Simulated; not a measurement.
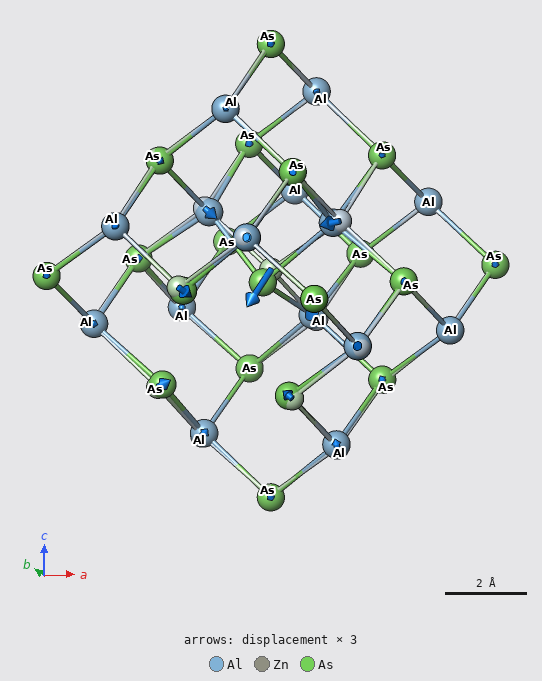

A relaxation of a defect cell of composition Al₃₀ZnAs₃₂ (cell charge −1). The starting structure is drawn faded, the final one solid; blue arrows show the displacements, magnified 3 times.

A ball-and-stick model of the atoms within 5.8 Å of the atom that moves most (axes of the cell of the calculation (origin shifted)), seen slightly off an axis.

These are results of DFT, PBEsol, PAW, plane waves, not measurements. Settings: plane-wave cutoff 420 eV; k-point mesh 1 × 1 × 1; mesh shifted by (0.25, 0.25, 0.25); collinear spin; atoms relaxed in a fixed cell; force threshold 0.03 eV/Å; at most 80 steps.

Atoms of which element are displaced furthest, and by how much?

Arsenic: up to 0.46 Å, against 0.21 Å for aluminium.

What did the optimiser do to the structure, and how much energy did it gain?

After 4 geometry steps the energy has fallen by 0.724 eV per cell of the calculation. The largest force component goes from 0.73 to 0.0078 eV/Å. An As atom moves most: 0.46 Å along [−1 −1 −1]. By element the largest moves are As 0.46 Å, Al 0.21 Å, Zn 0.02 Å. The cell stays as it was. Some distances before and after: Al–As 2.404 → 2.492 Å, Al–As 2.391 → 2.470 Å, Al–As 2.402 → 2.461 Å, Al–As 2.425 → 2.482 Å. Among the angles between lasting bonds that change: As–Al–As 108.7° → 122.8°, Al–As–Al 111.5° → 97.6°, As–Al–As 110.4° → 123.0°. Cost: 7 s on 1 × NVIDIA GB200 with 8 threads of Arm Neoverse-V2, peak memory 2.1 GiB.

Limits of the set-up: the cell is charged, on a uniform background, and energies carry no finite-size correction.
